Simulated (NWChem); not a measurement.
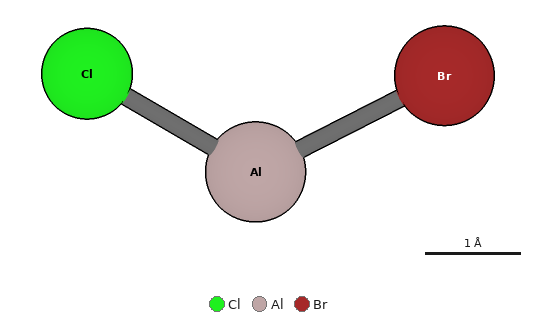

Fig. 1: The structure (ball-and-stick view, seen at a tilt). Sticks mark near contacts. Bond lengths as drawn: Al–Br 2.27 Å and Al–Cl 2.10 Å.

**AlBrCl (charge +1): single-point calculation**

System: AlBrCl, charge +1.
Method: SVWN5/def2-SVP, RKS (NWChem 7.3.0).

The geometry is that of the parent species in another charge or spin state. The geometry comes from this level: PBE0-D4/def2-TZVP.

Log:
```
============================== echo of input deck ==============================
echo
start calc
title "AlBrCl"
memory 2200 mb
charge 1

geometry units angstroms noautosym nocenter noautoz
 Cl    0.439900    1.761100    0.423900
 Al   -0.648100    0.131300   -0.337700
 Br    0.197100   -1.957200   -0.099400
end

basis spherical bse
 * library def2-SVP
end

dft
 xc slater vwn_5
 grid fine
 convergence energy 1e-08
 iterations 100
 mulliken
 noprint "final vectors analysis"
end

task dft energy
================================================================================

             Northwest Computational Chemistry Package (NWChem) 7.3.0
             --------------------------------------------------------

           Job information
           ---------------

    nwchem branch   = 7.3.0
    use scalapack   = T
    input           = calc.nw
    prefix          = calc.
    data base       = ./calc.db
    status          = startup
    nproc           =        1

           Memory information
           ------------------

    heap     =     72089594 doubles =      550.0 Mbytes
    stack    =     72089599 doubles =      550.0 Mbytes
    global   =    144179200 doubles =     1100.0 Mbytes (distinct from heap & stack)
    total    =    288358393 doubles =     2200.0 Mbytes
    verify   = yes
    hardfail = no

           Directory information
           ---------------------

  0 permanent = .
  0 scratch   = .

                                NWChem Input Module
                                -------------------

                                      AlBrCl
                                      ------

 Scaling coordinates for geometry "geometry" by  1.889725989
 (inverse scale =  0.529177249)

                             Geometry "geometry" -> ""
                             -------------------------

 Output coordinates in angstroms (scale by  1.889725989 to convert to a.u.)

  No.       Tag          Charge          X              Y              Z
 ---- ---------------- ---------- -------------- -------------- --------------
    1 Cl                  17.0000     0.43990000     1.76110000     0.42390000
    2 Al                  13.0000    -0.64810000     0.13130000    -0.33770000
    3 Br                  35.0000     0.19710000    -1.95720000    -0.09940000

      Atomic Mass
      -----------

      Cl                34.968850
      Al                26.981540
      Br                79.916500

 Effective nuclear repulsion energy (a.u.)     245.5780754024

            Nuclear Dipole moment (a.u.)
            ----------------------------
        X                 Y               Z
 ---------------- ---------------- ----------------
    11.2467042210   -69.6484969255    -1.2525103852

            XYZ format geometry
            -------------------
     3
 geometry
 Cl                    0.43990000     1.76110000     0.42390000
 Al                   -0.64810000     0.13130000    -0.33770000
 Br                    0.19710000    -1.95720000    -0.09940000

 ==============================================================================
                                internuclear distances
 ------------------------------------------------------------------------------
       center one      |      center two      | atomic units |  angstroms
 ------------------------------------------------------------------------------
    2 Al               |   1 Cl               |     3.97293  |     2.10239
    3 Br               |   2 Al               |     4.28138  |     2.26561
 ------------------------------------------------------------------------------
                         number of included internuclear distances:          2
 ==============================================================================

 ==============================================================================
                                 internuclear angles
 ------------------------------------------------------------------------------
        center 1       |       center 2       |       center 3       |  degrees
 ------------------------------------------------------------------------------
    1 Cl               |   2 Al               |   3 Br               |   118.91
 ------------------------------------------------------------------------------
                            number of included internuclear angles:          1
 ==============================================================================

 Summary of "ao basis" -> "" (spherical)
 ------------------------------------------------------------------------------
       Tag                 Description            Shells   Functions and Types
 ---------------- ------------------------------  ------  ---------------------
 *                          def2-SVP                  on all atoms

                                 NWChem DFT Module
                                 -----------------

                                      AlBrCl

                      Basis "ao basis" -> "ao basis" (spherical)
                      -----
  [basis functions not shown]

 Summary of "ao basis" -> "ao basis" (spherical)
 ------------------------------------------------------------------------------
       Tag                 Description            Shells   Functions and Types
 ---------------- ------------------------------  ------  ---------------------
 Cl                         def2-SVP                 8       18   4s3p1d
 Al                         def2-SVP                 8       18   4s3p1d
 Br                         def2-SVP                12       32   5s4p3d

 Summary of "ao basis" -> "ao basis" (spherical)
 ------------------------------------------------------------------------------
       Tag                 Description            Shells   Functions and Types
 ---------------- ------------------------------  ------  ---------------------
 Cl                         def2-SVP                 8       18   4s3p1d
 Al                         def2-SVP                 8       18   4s3p1d
 Br                         def2-SVP                12       32   5s4p3d

  Caching 1-el integrals
  itol2e modified to match energy
  convergence criterion.
  tol_rho modified to match energy
  convergence criterion.

            General Information
            -------------------
          SCF calculation type: DFT
          Wavefunction type:  closed shell.
          No. of atoms     :     3
          No. of electrons :    64
           Alpha electrons :    32
            Beta electrons :    32
          Charge           :     1
          Spin multiplicity:     1
          Use of symmetry is: off; symmetry adaption is: off
          Maximum number of iterations: 100
          AO basis - number of functions:    68
                     number of shells:    28
          Convergence on energy requested:  1.00D-08
          Convergence on density requested:  1.00D-05
          Convergence on gradient requested:  5.00D-04

              XC Information
              --------------
                        Slater Exchange Functional  1.000 local
                      VWN V Correlation Functional  1.000 local

             Grid Information
             ----------------
          Grid used for XC integration:  fine
          Radial quadrature: Mura-Knowles
          Angular quadrature: Lebedev.
          Tag              B.-S. Rad. Rad. Pts. Rad. Cut. Ang. Pts.
          ---              ---------- --------- --------- ---------
          Cl                  1.00      123          10.0       770
          Al                  1.25      123           8.0       770
          Br                  1.15      140          10.0       974
          Grid pruning is: on
          Number of quadrature shells:   386
          Spatial weights used:  Erf1

          Convergence Information
          -----------------------
          Convergence aids based upon iterative change in
          total energy or number of iterations.
          Levelshifting, if invoked, occurs when the
          HOMO/LUMO gap drops below (HL_TOL):  1.00D-02
          DIIS, if invoked, will attempt to extrapolate
          using up to (NFOCK): 10 stored Fock matrices.

                    Damping( 0%)  Levelshifting(0.5)       DIIS
                  --------------- ------------------- ---------------
          dE  on:    start            ASAP                start
          dE off:    2 iters        100 iters           100 iters

      Screening Tolerance Information
      -------------------------------
          Density screening/tol_rho:  1.00D-11
          AO Gaussian exp screening on grid/accAOfunc:  18
          CD Gaussian exp screening on grid/accCDfunc:  20
          XC Gaussian exp screening on grid/accXCfunc:  20
          Schwarz screening/accCoul:  1.00D-09

      Superposition of Atomic Density Guess
      -------------------------------------

 Sum of atomic energies:       -3273.20074494

 Renormalizing density from      65.00 to     64

      Non-variational initial energy
      ------------------------------

 Total energy =   -3242.531810
 1-e energy   =   -4965.713334
 2-e energy   =    1477.603448
 HOMO         =      -0.731245
 LUMO         =      -0.423858

   Time after variat. SCF:      0.4

     ---------------------------------------------
      Total Density - Mulliken Population Analysis
     ---------------------------------------------

    Atom       Charge   Shell Charges
 -----------   ------   -------------------------------------------------------
    1 Cl  17    17.36   2.00  2.00  1.33  0.61  5.96  2.36  3.09  0.01
    2 Al  13    11.17   2.00  2.00  0.63  0.02  5.95  0.33  0.13  0.12
    3 Br  35    35.48   2.00  2.00  2.00  1.59  0.34  6.00  6.01  2.98  2.53  8.50  1.47  0.04
   Time prior to 1st pass:      0.4

 Grid_pts file          = ./calc.gridpts.0
 Record size in doubles =  12289        No. of grid_pts per rec  =   3070
 Max. records in memory =    136        Max. recs in file   = *********

           Memory utilization after 1st SCF pass:
           Heap Space remaining (MW):       36.86            36859498
          Stack Space remaining (MW):       72.09            72089116

   convergence    iter        energy       DeltaE   RMS-Dens  Diis-err    time
 ---------------- ----- ----------------- --------- --------- ---------  ------
 d= 0,ls=0.0,diis     1  -3269.5842494714 -3.52D+03  6.31D-02  7.00D+00     0.9
 d= 0,ls=0.0,diis     2  -3267.1875082891  2.40D+00  6.29D-02  1.87D+01     1.4
 d= 0,ls=0.0,diis     3  -3269.7026230665 -2.52D+00  2.40D-02  1.05D+00     1.9
 d= 0,ls=0.0,diis     4  -3269.9363166380 -2.34D-01  5.87D-03  1.20D-01     2.4
 d= 0,ls=0.0,diis     5  -3269.9456780483 -9.36D-03  3.83D-03  4.07D-02     2.9
  Resetting Diis
 d= 0,ls=0.0,diis     6  -3269.9521200543 -6.44D-03  1.67D-03  8.45D-03     3.4
 d= 0,ls=0.0,diis     7  -3269.9536324659 -1.51D-03  1.21D-03  5.99D-04     3.9
 d= 0,ls=0.0,diis     8  -3269.9531890695  4.43D-04  9.16D-04  2.97D-03     4.5
 d= 0,ls=0.0,diis     9  -3269.9537343200 -5.45D-04  1.03D-04  3.82D-05     5.0
 d= 0,ls=0.0,diis    10  -3269.9537402235 -5.90D-06  2.88D-05  1.76D-06     5.5
 d= 0,ls=0.0,diis    11  -3269.9537404171 -1.94D-07  1.36D-05  3.66D-07     6.0
 d= 0,ls=0.0,diis    12  -3269.9537404952 -7.80D-08  2.11D-06  9.47D-09     6.6
 d= 0,ls=0.0,diis    13  -3269.9537404975 -2.31D-09  1.99D-07  1.35D-10     7.1

         Total DFT energy =    -3269.953740497477
      One electron energy =    -5028.155878742371
           Coulomb energy =     1644.432376093449
    Exchange-Corr. energy =     -131.808313250982
 Nuclear repulsion energy =      245.578075402427

 Numeric. integr. density =       63.999999973519

     Total iterative time =      6.7s

     ---------------------------------------------
      Total Density - Mulliken Population Analysis
     ---------------------------------------------

    Atom       Charge   Shell Charges
 -----------   ------   -------------------------------------------------------
    1 Cl  17    16.96   2.00  1.98  1.33  0.63  5.92  2.14  2.94  0.02
    2 Al  13    12.13   2.00  1.98  1.02 -0.04  5.91  0.72  0.36  0.18
    3 Br  35    34.91   2.00  2.00  1.99  1.54  0.42  6.00  5.97  2.37  2.60  8.18  1.76  0.09

     -------------------------------------------
      Total Density - Lowdin Population Analysis
     -------------------------------------------

    Atom       Charge   Shell Charges
 -----------   ------   -------------------------------------------------------
    1 Cl  17    16.79   2.00  1.96  1.08  0.76  5.81  2.21  2.96  0.02
    2 Al  13    12.44   2.00  1.94  0.72  0.25  5.79  0.79  0.66  0.29
    3 Br  35    34.77   2.00  2.00  1.96  1.18  0.69  5.99  5.80  2.41  2.72  7.82  2.05  0.16

 center of mass
 --------------
 x =   0.18179175 y =  -1.21597090 z =  -0.02973211

 moments of inertia (a.u.)
 ------------------
        1308.532427346267          -9.811357991661         -39.549753329279
          -9.811357991661         107.156444014280        -139.343273719381
         -39.549753329279        -139.343273719381        1343.445597693784

     Multipole analysis of the density
     ---------------------------------

     L   x y z        total         alpha         beta         nuclear
     -   - - -        -----         -----         ----         -------
     0   0 0 0      1.000000    -32.000000    -32.000000     65.000000

     1   1 0 0     -1.368856     -6.307780     -6.307780     11.246704
     1   0 1 0     -0.055301     34.796598     34.796598    -69.648497
     1   0 0 1     -0.748267      0.252122      0.252122     -1.252510

     2   2 0 0    -24.126527    -30.114700    -30.114700     36.102873
     2   1 1 0     -1.231010      1.952005      1.952005     -5.135019
     2   1 0 1      1.844075     -8.594071     -8.594071     19.032217
     2   0 2 0    -23.741592   -345.803296   -345.803296    667.865001
     2   0 1 1     -0.243562    -33.910644    -33.910644     67.577727
     2   0 0 2    -26.791679    -22.114771    -22.114771     17.437864

 Task  times  cpu:        7.0s     wall:        7.0s
 Total times  cpu:        7.1s     wall:        7.1s
```

This output came from the following input.

Input file:
```
echo
start calc
title "AlBrCl"
memory 2200 mb
charge 1

geometry units angstroms noautosym nocenter noautoz
 Cl    0.439900    1.761100    0.423900
 Al   -0.648100    0.131300   -0.337700
 Br    0.197100   -1.957200   -0.099400
end

basis spherical bse
 * library def2-SVP
end

dft
 xc slater vwn_5
 grid fine
 convergence energy 1e-08
 iterations 100
 mulliken
 noprint "final vectors analysis"
end

task dft energy
```

Run as:
```bash
nwchem calc.nw > calc.out
```

Summary:

```tsv
quantity	value
outcome	converged
total energy	−3269.953740 hartree
basis functions	68
hardware	1 thread of Intel Xeon @ 3.80GHz (Skylake/Cascade Lake), 16 GiB of memory available, shared host
wall time	7.8 s
peak memory	0.11 GiB
```
